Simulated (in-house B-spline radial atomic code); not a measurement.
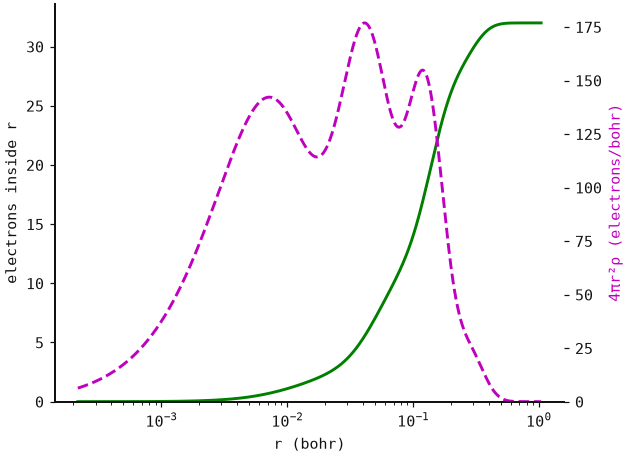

The uranium ion U⁶⁰⁺; electrons: [Ar] 3d10 4s2 4p2 (high spin). Method: scalar-relativistic (spin-free one-electron X2C) revTPSS, spin-polarised, spherical fractional occupations, Fermi nucleus, basis-set limit; computed with an in-house B-spline radial code. Radial functions and radii carry no picture-change correction.

The plot shows the number of electrons inside radius r (solid) and the radial density 4πr²ρ (dashed).

Question: What does the plot show?

Answer: The count levels off at 32 electrons. Half of them lie within 0.113 bohr, 90 % within 0.261 bohr and 99 % within 0.430 bohr. The radial density has minima at 0.017 and 0.077 bohr, where the count stands at 2.0 and 10.9; these part the shells that the density resolves.

Timing: the calculation behind this needed 0.33 s (wall time) on one thread (processor not recorded).
